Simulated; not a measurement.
# Thickness series of a Hf/GaN/TaC junction, part 3 of 7

How fast does the current through Hf/GaN/TaC fall with each added layer? The lower electrode is Hf hcp(0001), the upper one TaC rock salt(111); the barrier is GaN zinc blende(111) (whole bilayers). In the first transport cell, after relaxation, the nearest pair of electrode and barrier is Hf–N at 2.49 Å, at a slant, at the lower face and C–Ga at 2.46 Å, at a slant, at the upper one. All share a net of side 3.2 Å, which strains the lower electrode by +0.0 %, the upper one by +1.0 % and the barrier by -0.5 %, against typed lattice constants near PBE's. The first steps treat the bulk electrodes alone.

PBE DFT, plane waves, PAW files (the session's first sound run).

So far. Step 4 (Relaxation): The largest force component on a free atom ends at 0.0078 eV/Å. At one or more of this run's solves the program warned of density in the dipole ramp over its bound, where dipole, forces and levels can be off.

**5. Transmission over a wide range of energy**

This step: PBE DFT, plane waves, PAW files; ballistic transmission by layer matching between semi-infinite leads.

System of this step: Hf/GaN/TaC. The cell holds 32 atoms: 11 Hf, 3 N, 3 Ga, 8 C and 7 Ta. Cell: a = 3.200 Å, b = 3.200 Å, c = 66.618 Å, α = 90.0°, β = 90.0°, γ = 120.0°. Regions: left electrode, 11 atoms (11 Hf); barrier, 6 atoms (3 N and 3 Ga); right electrode, 15 atoms (8 C and 7 Ta). Vacuum lies along c.

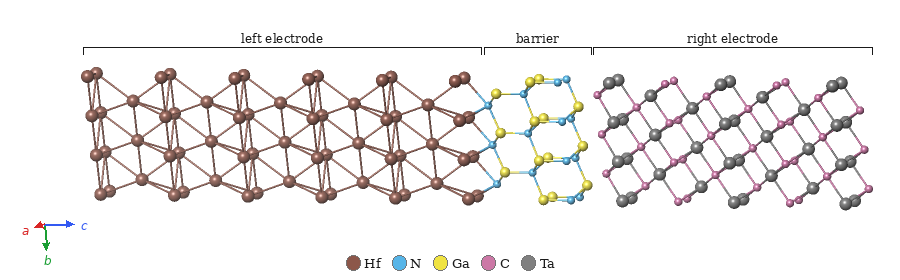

The cell of this step (hafnium brown, nitrogen blue, gallium yellow, carbon pink, tantalum grey). Bonds to atoms that aren't drawn are left out. 1×3×1 cells are drawn. Some periodic images of atoms are drawn too.

The relaxed core is set between ideal electrode layers (this cell holds 6 atomic planes between the electrodes; where that differs from the relaxed slab, whole periods were copied in or cut out without a new relaxation), which the solver continues as semi-infinite leads. A wide energy window on a coarse mesh (12×12) shows where the Fermi level lies against the barrier's bands; the projected density of states shows how far the metals' states reach in.

input.yaml reads:

```yaml
crystal:
  lattice:
    - [3.2, 0.0, 0.0]
    - [-1.6, 2.7712812921, 0.0]
    - [0.0, 0.0, 66.6181932423]
  atoms:
    - { symbol: Hf, position: [0.0, 0.0, 0.1050764012] }
    - { symbol: Hf, position: [0.33333333, 0.66666667, 0.14319346] }
    - { symbol: Hf, position: [0.0, 0.0, 0.1813105188] }
    - { symbol: Hf, position: [0.33333333, 0.66666667, 0.2194275776] }
    - { symbol: Hf, position: [0.0, 0.0, 0.2575446364] }
    - { symbol: Hf, position: [0.33333333, 0.66666667, 0.2956616952] }
    - { symbol: Hf, position: [0.0, 0.0, 0.333778754] }
    - { symbol: Hf, position: [0.33333333, 0.66666667, 0.3718958128] }
    - { symbol: Hf, position: [0.0, 0.0, 0.4100128716] }
    - { symbol: Hf, position: [0.33333333, 0.66666667, 0.4481299304] }
    - { symbol: Hf, position: [0.0, 0.0, 0.4854374555] }
    - { symbol: "N", position: [0.33333333, 0.66666667, 0.5104611648] }
    - { symbol: Ga, position: [0.66666667, 0.33333333, 0.5232741815] }
    - { symbol: "N", position: [0.66666667, 0.33333333, 0.5517022172] }
    - { symbol: Ga, position: [0.0, 0.0, 0.5630458265] }
    - { symbol: "N", position: [0.0, 0.0, 0.5914798418] }
    - { symbol: Ga, position: [0.33333333, 0.66666667, 0.6037529772] }
    - { symbol: C, position: [0.66666667, 0.33333333, 0.6280295356] }
    - { symbol: Ta, position: [0.0, 0.0, 0.6447606246] }
    - { symbol: C, position: [0.33333333, 0.66666667, 0.6640039303] }
    - { symbol: Ta, position: [0.66666667, 0.33333333, 0.683247236] }
    - { symbol: C, position: [0.0, 0.0, 0.7024905417] }
    - { symbol: Ta, position: [0.33333333, 0.66666667, 0.7217338474] }
    - { symbol: C, position: [0.66666667, 0.33333333, 0.7409771531] }
    - { symbol: Ta, position: [0.0, 0.0, 0.7602204588] }
    - { symbol: C, position: [0.33333333, 0.66666667, 0.7794637645] }
    - { symbol: Ta, position: [0.66666667, 0.33333333, 0.7987070703] }
    - { symbol: C, position: [0.0, 0.0, 0.817950376] }
    - { symbol: Ta, position: [0.33333333, 0.66666667, 0.8371936817] }
    - { symbol: C, position: [0.66666667, 0.33333333, 0.8564369874] }
    - { symbol: Ta, position: [0.0, 0.0, 0.8756802931] }
    - { symbol: C, position: [0.33333333, 0.66666667, 0.8949235988] }
kpoints:
  mp_grid: { grid: [12, 12, 1] }
scf:
  occupations: { method: fermi_dirac, width: 0.1 }
  max_iter: 150
hamiltonian:
  xc: pbe
output:
  transmission:
    kmesh: [12, 12]
    e_range: [-2.5, 2.5]
    de: 0.1
    leads: [[4, 6], [24, 26]]
  dos: { projected: true, e_range: [-6, 5], de: 0.05 }
  write_potential: true
  write_density: true
  volumetric_format: npy
  elf: true
```

On the command line:

```
> dft run input.yaml --threads 4 --pin off --max-ram 12288MiB --backend cpu --events-out ev --progress --plain --runs-dir out
```

Numbers of over 12 decimals in the logs are rounded to 6 here.

What it wrote:

```text
[...]
Crystal: 32 atoms, lattice volume = 590.777 Å³
Basis set: ecut = 420 eV, 11707 PW (Γ)
Bands: 278, of which v1, the nominal top of the filled ones, is band 232 counted from 1 (231 counted from 0)
Symmetry: 6 space group operations
[...]
k-points: 19 of 144 (time reversal used)
[...]
SCF iter   1: F=—  HF=-256975.608060 eV  |F-HF|=—  |Δ(HF+E_count)|=         —  Δρ=1.82e-2  dr2=3.70e2  ethr=1.77e-3  ⟨swp⟩=7.0  Hψ=21389  notcnv=0  defer=50
[...]
SCF iter  11: F=-256973.961124 eV  HF=-256973.961124 eV  |F-HF|=2.41e-8  |Δ(HF+E_count)|=   3.04e-7  Δρ=1.95e-6  dr2=3.42e-8  ethr=2.16e-11  ⟨swp⟩=15.9  Hψ=25679  notcnv=0
SCF 1 converged in 11 iterations: F = -256973.961124 eV  dr2 = 3.42e-8
[...]
transmission: 122 of 1197 steps passed
transmission: 242 of 1197 steps passed
[...]
transmission: 1197 of 1197 steps passed
WARN: The output density's exchange-correlation potential varies sharply where the density is thin. Do not read a vacuum level from v_tot or v_xc, or from such a field of the output density. On a cell that repeats whose density bears no net charge and no dipole along the vacuum's axis use v_es (v_loc + v_h of the components); under efield.dipole_correction with no amplitude use v_es + v_field, which holds any externa [...]
SCF converged after 11 iterations
Free energy (F): -256973.961124 eV
[...]
Internal energy: -256973.397941 eV  (E = F + TS)
E sigma→0 (E₀):  -256973.679532 eV
Entropy (-TS):   -0.563183 eV (-17.599 meV/atom)
Fermi energy:    13.895274 eV
[...]
--- Band table (eV; the first three rows and the last of 19) ---
  k-point 0: bands = [... 228 lower, 14.1450, 14.1450, 14.2153, 14.2717, 14.3687, 14.4431, 14.5254, 14.6217, ... 42 higher]
  k-point 1: bands = [... 228 lower, 14.2272, 14.2406, 14.3104, 14.4658, 14.5016, 14.5377, 14.5698, 14.5917, ... 42 higher]
  k-point 2: bands = [... 228 lower, 13.9163, 13.9592, 13.9825, 14.0858, 14.1979, 14.2264, 14.3122, 14.3630, ... 42 higher]
  k-point 18: bands = [... 228 lower, 13.2673, 13.7210, 13.7513, 13.7799, 13.8888, 13.8891, 14.0456, 14.0638, ... 42 higher]
--- Transmission ---
  basis      : 85 plane waves across, 63 finite elements along
  points     : 19, standing for a mesh of 12 x 12
  energies   : 51 from -2.500000 to 2.500000 eV about the Fermi level, 0.100000 eV apart; the leads are filled to 0.000000 eV, and channels, transmission and decay are at 0.000000 eV
  crystal 0  : Hf2, at the sites [4, 6], period 5.0786 Å, over 25.39 Å; its Hamiltonian steps by up to 87.4 meV: too much for a lead, lay more layers or, if its atoms are ordered, name the step of that order
    offset         : up to 0.0000 Å between an atom of the period and one for which it stands
    channels       : 7.083333e-1 a spin
    conductance    : none, the energies end too early or step too widely for 300 K: set another output.transmission.e_range or a lower de, or, where they end at an eighth of basis.ecutwfc, a higher one
    slowest decay  : 0.1011 /Å at (0.1667, 0.0833)
  crystal 1  : Ta1C1, at the sites [24, 26], period 2.5639 Å, over 17.95 Å; its Hamiltonian steps by up to 24.3 meV
[...]
channels       : 1.208333e0 a spin
[...]
slowest decay  : 0.2528 /Å at (0.3333, 0.3333)
  junction   : crystal 0 to crystal 1, 19.12 to 50.53 Å
    transmission   : 6.529274e-3 a spin
[...]
```

Run time: 5.4 min. Hardware: 4 threads of Arm Neoverse V1, shared host; peak memory 5.5 GiB.

This run has no spin polarisation although its electron count is odd.

Numbers from this step:

- free energy: -256973.9611 eV
- Fermi energy: 13.90 eV
- level to which the leads are filled: 0 eV from the Fermi level
- transmission at the Fermi level (a spin, zone mean): 0.006529
- channels of the lower lead: 0.7083
- channels of the upper lead: 1.208
- potential step in the lower lead: 87.4 meV
- potential step in the upper lead: 24.3 meV

One spin. Table of transmission, zone mean by energy, zero at the Fermi level:

```csv
energy (eV),"transmission, zone mean"
-2.50,0.0125
-2.20,0
-1.90,0
-1.60,0.00534
-1.30,0.0190
-1.00,0.0193
-0.80,0.0373
-0.70,0.00853
-0.40,3.0e-4
-0.10,0.00215
0.00,0.00653
0.10,0.00630
0.40,0.00526
0.70,0.0510
0.80,0.0655
1.00,0.0373
1.30,0.0341
1.60,0.0184
1.80,0.0644
1.90,0.0145
2.10,0.0456
2.20,0.0267
2.40,0.0905
2.50,0.0697
```

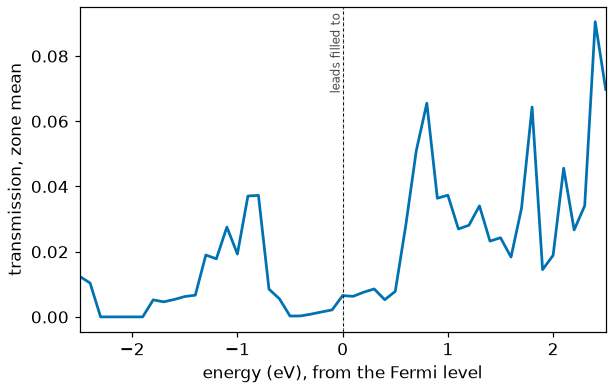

Transmission, zone mean against energy.

One spin. Table of open channels, zone mean by energy, zero at the Fermi level:

```csv
energy (eV),lower lead,upper lead
-2.50,0.708,0.625
-2.20,0.479,0.375
-1.90,0.576,0.417
-1.60,0.576,0.583
-1.30,1.02,0.861
-1.00,1.48,0.979
-0.70,1.17,1.05
-0.40,0.417,1.24
-0.10,0.528,1.25
0.00,0.708,1.21
0.10,0.75,1.38
0.40,1.10,1.33
0.70,1.47,1.64
1.00,1.33,1.76
1.30,0.896,1.97
1.60,1.18,1.85
1.90,1.20,2.14
2.20,1.03,2.35
2.50,1.03,2.37
```

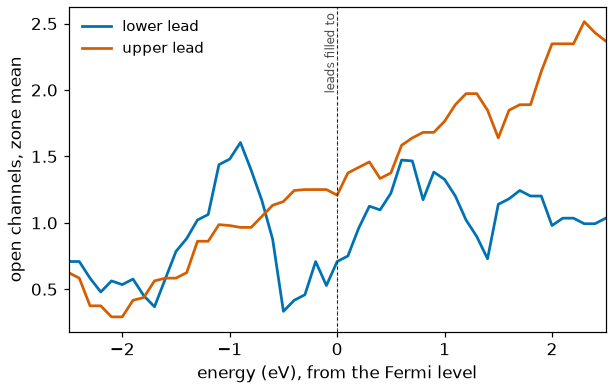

Open channels, zone mean against energy.

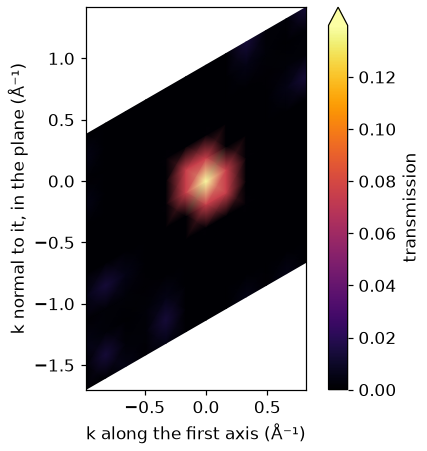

Transmission over k1 and k2. At 0.0000 eV from the Fermi level.

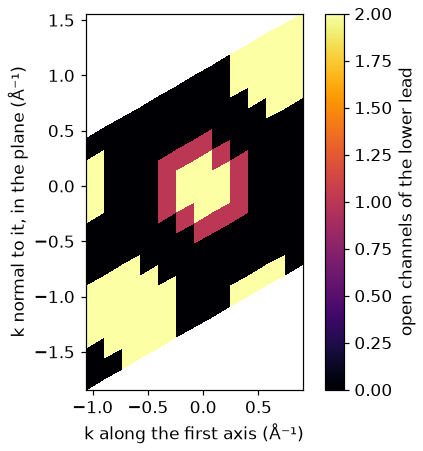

Open channels of the lower lead over k1 and k2. At 0.0000 eV from the Fermi level.

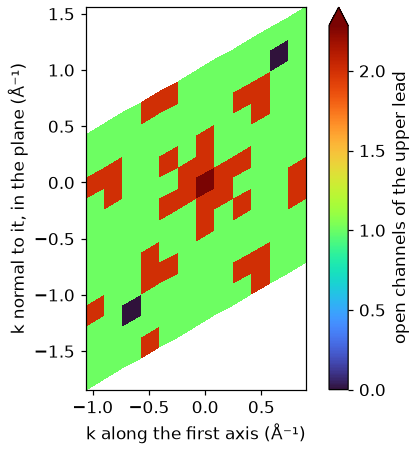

Open channels of the upper lead over k1 and k2. At 0.0000 eV from the Fermi level.

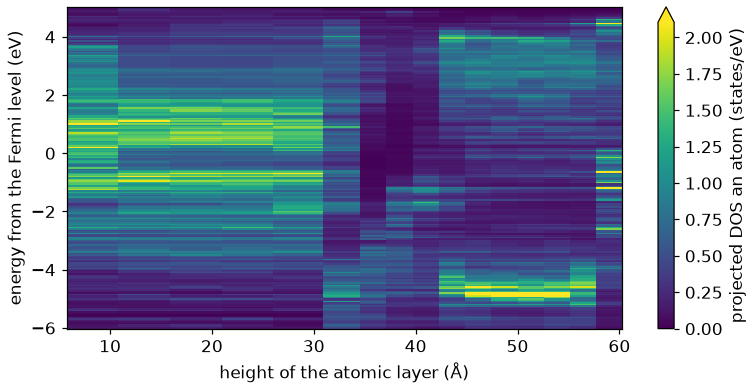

Projected DOS an atom over height of the atomic layer and energy from the Fermi level. Layers: Hf Hf Hf Hf Hf Hf Hf Hf Hf Hf Hf N Ga N Ga N Ga C Ta C Ta C Ta C Ta C Ta C Ta C Ta C; projections on atoms miss part of the total, and the computed bands can run out at the top of the range; a column is the mean of 2 neighbouring layers, the last of those left over.

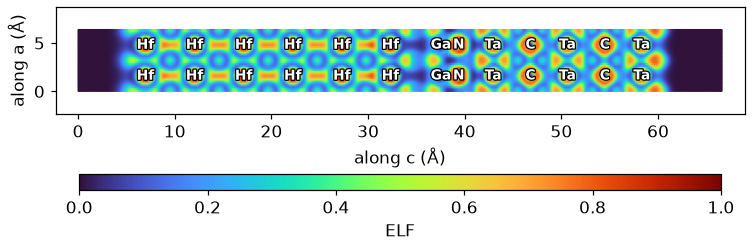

ELF in the ca plane at fractional y = 0.000, with atoms of Hf and Ga and N and Ta and C within 0.2 Å of it. It is the smooth field of the valence electrons, not physical close to the nuclei. The map starts off the cell's origin, so that atoms lie inside it.

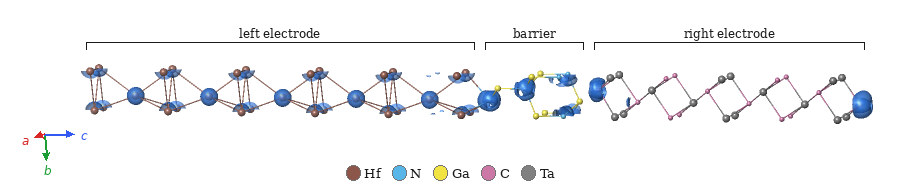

Surface of ELF = 0.79. Bonds to atoms that aren't drawn are left out.

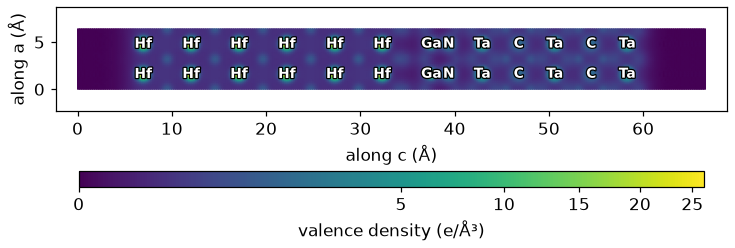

Valence density in the ca plane at fractional y = 0.000, with atoms of Hf and Ga and N and Ta and C within 0.2 Å of it. It is the smooth field of the valence electrons, not physical close to the nuclei. The map starts off the cell's origin, so that atoms lie inside it. The colour scale is stretched toward low values.

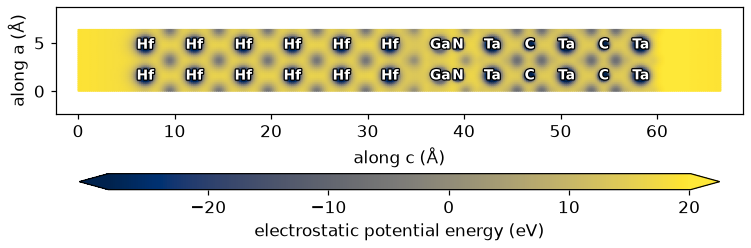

Electrostatic potential energy in the ca plane at fractional y = 0.000, with atoms of Hf and Ga and N and Ta and C within 0.2 Å of it. With pseudopotentials it is smooth inside the atoms' cores, unlike the true potential. The map starts off the cell's origin, so that atoms lie inside it.

At the Fermi level the transmission is 0.0065, as a zone mean for one spin on this coarse mesh. At the Fermi level the layers of this cell's barrier hold from 0.0074 to 0.040 states an eV and atom. In the worse lead the potential repeats within 87 meV, which the program flags as too much for a lead, so G carries that doubt.

[end of part 3 of 7]

[Logs are printed without paths, hosts, clocks, repeated set-up lines and the standing remarks that a program may print on its own settings, such as how far it seeks lower states.]

[Hosts, paths, dates, database ids (printed as entryN), source tags and the programs' standing remarks are cut or masked in the printed files.]
